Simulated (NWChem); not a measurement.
# A workflow on the pair AlHOF2···CS2

We compute the energy (singlet CHAlF2OS2, SVWN5/def2-SVP), then the energy (singlet AlHOF2, SVWN5/def2-SVP), then a single-point energy (singlet CS2, SVWN5/def2-SVP), then a single-point energy (singlet AlHOF2, SVWN5/def2-SVP), then a single-point energy (singlet CS2, SVWN5/def2-SVP) of CHAlF2OS2 and its partners. 

The calculation is run with NWChem 7.3.0.

## (1) The structure to begin with

The species is CHAlF2OS2 (8 atoms), meant as a singlet with charge 0. The two molecules were placed rigidly side by side, at 1.3 times their contact distance; the pair isn't optimised.

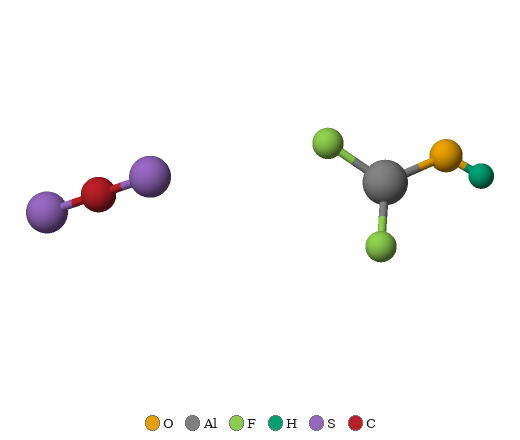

The structure, seen from a chosen angle (oxygen amber, aluminium grey, fluorine green, hydrogen teal, sulfur purple, carbon red).

## (2) The energy at SVWN5/def2-SVP (run 1)

sp.nw

```
start sp
title "CHAlF2OS2 energy"
memory 2200 mb

geometry units angstrom noautosym nocenter noautoz
 O    -0.005460    1.241700    0.010680
 Al    0.175740   -0.420500    0.100380
 F     1.477440   -1.035900    0.870880
 F    -0.907860   -1.457100   -0.558420
 H    -0.739860    1.671800   -0.423520
 S     2.377730   -4.729440    2.792050
 C     2.205290   -5.573570    4.078550
 S     2.032850   -6.417700    5.365040
end

basis "ao basis" spherical bse
 * library def2-SVP
end

dft
 xc slater vwn_5
 grid fine
 convergence energy 1e-08
 maxiter 100
 mulliken
 print low
end

task dft energy
```

Command:

```sh
nwchem sp.nw > sp.out
```

The log of the run:

```text
[...]
 d= 0,ls=0.0,diis     1  -1345.9048519236 -1.74D+03  2.10D-02  2.52D+00     0.9
[...]
 d= 0,ls=0.0,diis    13  -1346.1387078499 -1.06D-09  2.09D-07  2.15D-09     7.5
         Total DFT energy =    -1346.138707849869
      One electron energy =    -2651.750250671080
           Coulomb energy =     1013.276102411388
    Exchange-Corr. energy =      -99.441360268908
 Nuclear repulsion energy =      391.776800678731
[...]
      Total Density - Mulliken Population Analysis
     ---------------------------------------------
    Atom       Charge   Shell Charges
 -----------   ------   -------------------------------------------------------
    1 O    8     8.39   1.99  1.05  0.65  2.90  1.81  0.01
    2 Al  13    12.17   2.00  1.98  0.62 -0.05  5.91  0.86  0.36  0.49
    3 F    9     9.32   1.99  1.10  0.81  3.34  2.07  0.00
    4 F    9     9.33   1.99  1.10  0.82  3.34  2.08  0.00
    5 H    1     0.79   0.66  0.06  0.07
    6 S   16    16.00   2.00  1.98  1.29  0.68  5.92  1.84  2.23  0.07
    7 C    6     5.97   1.98  1.00  0.19  1.99  0.76  0.05
    8 S   16    16.02   2.00  1.98  1.28  0.68  5.92  1.84  2.25  0.07
[...]
```

Wall time 8.1 s (1 thread of Intel Xeon 6975P-C (Granite Rapids), shared host); peak memory 0.12 GiB.

## (3) AlHOF2: the energy at SVWN5/def2-SVP (run 2)

a.nw

```
start a
title "AlF2HO energy"
memory total 2200 mb

geometry units angstrom noautosym nocenter noautoz
   O    -0.005460    1.241700    0.010680
   Al    0.175740   -0.420500    0.100380
   F     1.477440   -1.035900    0.870880
   F    -0.907860   -1.457100   -0.558420
   H    -0.739860    1.671800   -0.423520
end

basis spherical bse
   O library def2-SVP
   Al library def2-SVP
   F library def2-SVP
   H library def2-SVP
end

dft
   xc slater vwn_5
   mult 1
   grid fine
   convergence energy 1e-08
   iterations 100
   mulliken
   print low
end

task dft energy
```

Command:

```sh
nwchem a.nw > a.out
```

The log of the run:

```text
[...]
 d= 0,ls=0.0,diis     1   -514.8408455409 -6.75D+02  3.05D-02  1.70D+00     0.3
[...]
 d= 0,ls=0.0,diis    10   -514.9932021543 -2.70D-09  5.85D-07  7.94D-09     2.2
         Total DFT energy =     -514.993202154290
      One electron energy =    -1040.274711151028
           Coulomb energy =      410.611952092282
    Exchange-Corr. energy =      -45.807953486662
 Nuclear repulsion energy =      160.477510391118
[...]
      Total Density - Mulliken Population Analysis
     ---------------------------------------------
    Atom       Charge   Shell Charges
 -----------   ------   -------------------------------------------------------
    1 O    8     8.39   1.99  1.05  0.65  2.90  1.81  0.01
    2 Al  13    12.17   2.00  1.98  0.62 -0.05  5.91  0.86  0.36  0.49
    3 F    9     9.32   1.99  1.10  0.81  3.34  2.07  0.00
    4 F    9     9.33   1.99  1.10  0.82  3.34  2.08  0.00
    5 H    1     0.79   0.66  0.06  0.07
[...]
```

Wall time 2.7 s (1 thread of Intel Xeon 6975P-C (Granite Rapids), shared host); peak memory 0.11 GiB.

## (4) CS2: a single-point energy at SVWN5/def2-SVP (run 3)

mol.nw

```
start mol
title "CS2"
memory total 2200 mb
geometry noautosym nocenter noautoz
   S      2.377730    -4.729440     2.792050
   C      2.205290    -5.573570     4.078550
   S      2.032850    -6.417700     5.365040
end
basis "ao basis" spherical bse
   S library def2-SVP
   C library def2-SVP
end
dft
   xc slater vwn_5
   grid fine
   convergence energy 1e-08
   maxiter 100
   mulliken
   print low
end
task dft energy
```

Command:

```sh
nwchem mol.nw > mol.out
```

The log of the run:

```text
[...]
 d= 0,ls=0.0,diis     1   -831.0641020687 -9.40D+02  2.71D-02  8.19D-01     0.2
[...]
 d= 0,ls=0.0,diis    10   -831.1450892893 -3.71D-10  4.33D-07  1.46D-09     1.3
         Total DFT energy =     -831.145089289300
      One electron energy =    -1367.475725623545
           Coulomb energy =      480.597681555444
    Exchange-Corr. energy =      -53.633586890343
 Nuclear repulsion energy =      109.366541669144
[...]
      Total Density - Mulliken Population Analysis
     ---------------------------------------------
    Atom       Charge   Shell Charges
 -----------   ------   -------------------------------------------------------
    1 S   16    16.01   2.00  1.98  1.28  0.67  5.92  1.84  2.25  0.07
    2 C    6     5.97   1.98  1.00  0.19  1.99  0.76  0.05
    3 S   16    16.01   2.00  1.98  1.28  0.67  5.92  1.84  2.25  0.07
[...]
```

It took 1.9 s on 1 thread of Intel Xeon 6975P-C (Granite Rapids), shared host; peak memory 0.11 GiB.

## (5) AlHOF2 among ghost functions: a single-point energy at SVWN5/def2-SVP (with ghost functions) (run 4)

alf2ho.nw

```
start alf2ho
title "AlF2HO"
memory 2200 mb
charge 0

geometry units au noautosym nocenter noautoz
   O     -0.01031790     2.34647293     0.02018228
   Al     0.33210047    -0.79462984     0.18969071
   F      2.79195697    -1.95756729     1.64572469
   F     -1.71560676    -2.75351994    -1.05526086
   H     -1.39813277     3.15924414    -0.80033681
   bqS      4.493258    -8.937346     5.276210
   bqC      4.167394   -10.532521     7.707342
   bqS      3.841530   -12.127695    10.138456
end

basis spherical bse
   O library def2-SVP
   Al library def2-SVP
   F library def2-SVP
   H library def2-SVP
   bqS library S def2-SVP
   bqC library C def2-SVP
end

dft
   xc slater vwn_5
   mult 1
   grid fine
   convergence energy 1e-08
   iterations 100
   mulliken
   print low
end

task dft energy
```

Command:

```sh
nwchem alf2ho.nw > alf2ho.out
```

The log of the run:

```text
[...]
 d= 0,ls=0.0,diis     1   -514.8408854548 -6.75D+02  1.72D-02  1.70D+00     0.7
[...]
 d= 0,ls=0.0,diis    10   -514.9932425640 -2.70D-09  3.32D-07  7.98D-09     5.3
         Total DFT energy =     -514.993242563976
      One electron energy =    -1040.273663950018
           Coulomb energy =      410.610787253079
    Exchange-Corr. energy =      -45.807864590315
 Nuclear repulsion energy =      160.477498723278
[...]
      Total Density - Mulliken Population Analysis
     ---------------------------------------------
    Atom       Charge   Shell Charges
 -----------   ------   -------------------------------------------------------
    1 O    8     8.39   1.99  1.05  0.65  2.90  1.81  0.01
    2 Al  13    12.17   2.00  1.98  0.62 -0.05  5.91  0.86  0.36  0.49
    3 F    9     9.32   1.99  1.10  0.81  3.34  2.07  0.00
    4 F    9     9.33   1.99  1.10  0.82  3.34  2.08  0.00
    5 H    1     0.79   0.66  0.06  0.07
    6 X    0     0.00   0.00 -0.00 -0.00  0.00 -0.00 -0.00  0.00 -0.00
    7 X    0     0.00  -0.00  0.00  0.00 -0.00 -0.00 -0.00
    8 X    0     0.00  -0.00 -0.00  0.00  0.00 -0.00 -0.00 -0.00 -0.00
[...]
```

Wall time 6 s (1 thread of Intel Xeon 6975P-C (Granite Rapids), shared host); peak memory 0.12 GiB.

## (6) CS2 among ghost functions: the energy at SVWN5/def2-SVP (with ghost functions) (run 5)

cs2.nw

```
start cs2
title "CS2 energy"
memory total 2200 mb

geometry units angstrom noautosym nocenter noautoz
 S      2.377730    -4.729440     2.792050
 C      2.205290    -5.573570     4.078550
 S      2.032850    -6.417700     5.365040
 bqO     -0.005460     1.241700     0.010680
 bqAl     0.175740    -0.420500     0.100380
 bqF      1.477440    -1.035900     0.870880
 bqF     -0.907860    -1.457100    -0.558420
 bqH     -0.739860     1.671800    -0.423520
end

basis spherical bse
 S library def2-SVP
 C library def2-SVP
 bqO library O def2-SVP
 bqAl library Al def2-SVP
 bqF library F def2-SVP
 bqH library H def2-SVP
end

dft
 xc slater vwn_5
 grid fine
 convergence energy 1e-08
 maxiter 100
 mulliken
 print low
end

task dft energy
```

Command:

```sh
nwchem cs2.nw > cs2.out
```

The log of the run:

```text
[...]
 d= 0,ls=0.0,diis     1   -831.0641724633 -9.40D+02  1.18D-02  8.19D-01     0.7
[...]
 d= 0,ls=0.0,diis    12   -831.1451946436 -8.70D-11  2.45D-08  1.02D-11     6.0
         Total DFT energy =     -831.145194643649
      One electron energy =    -1367.470146625244
           Coulomb energy =      480.591654955015
    Exchange-Corr. energy =      -53.633244642565
 Nuclear repulsion energy =      109.366541669144
[...]
      Total Density - Mulliken Population Analysis
     ---------------------------------------------
    Atom       Charge   Shell Charges
 -----------   ------   -------------------------------------------------------
    1 S   16    16.01   2.00  1.98  1.28  0.67  5.92  1.84  2.25  0.07
    2 C    6     5.97   1.98  1.00  0.19  1.99  0.76  0.05
    3 S   16    16.01   2.00  1.98  1.28  0.67  5.92  1.84  2.25  0.07
    4 X    0    -0.00  -0.00 -0.00 -0.00 -0.00 -0.00 -0.00
    5 X    0     0.00   0.00 -0.00 -0.00  0.00 -0.00 -0.00  0.00 -0.00
    6 X    0    -0.00  -0.00  0.00 -0.00 -0.00  0.00  0.00
    7 X    0    -0.00  -0.00  0.00 -0.00  0.00 -0.00 -0.00
    8 X    0     0.00  -0.00  0.00 -0.00
[...]
```

Run time: 6.6 s. Hardware: 1 thread of Intel Xeon 6975P-C (Granite Rapids), shared host; peak memory 0.12 GiB.

## (7) Results

| quantity | value |
| --- | --- |
| run 1, SVWN5/def2-SVP: total energy | -1346.13871 Eh |
| AlHOF2: total energy | -514.99320 Eh |
| CS2: total energy | -831.14509 Eh |
| AlHOF2 among ghost functions: total energy | -514.99324 Eh |
| CS2 among ghost functions: total energy | -831.14519 Eh |
| interaction energy of the rigid parts AlHOF2 and CS2 (parts in their own basis; closest atoms 4.26 Å apart) | -0.011 eV |
| interaction energy of the rigid parts AlHOF2 and CS2 (parts in the whole basis, counterpoise; closest atoms 4.26 Å apart) | -0.007 eV |

In words: The interaction energy of the rigid parts AlHOF2 and CS2 (parts in their own basis; closest atoms 4.26 Å apart) is −0.01 eV (−1.1 kJ/mol). Without counterpoise this holds the superposition error of the basis. The interaction energy of the rigid parts AlHOF2 and CS2 (parts in the whole basis, counterpoise; closest atoms 4.26 Å apart) is −0.01 eV (−0.7 kJ/mol). The basis-set superposition error is 0.4 kJ/mol. Mulliken charges (run 1, SVWN5/def2-SVP) run from -0.39 on O1 to +0.83 on Al2. Mulliken charges (AlHOF2) run from -0.39 on O1 to +0.83 on Al2; they depend strongly on the basis.
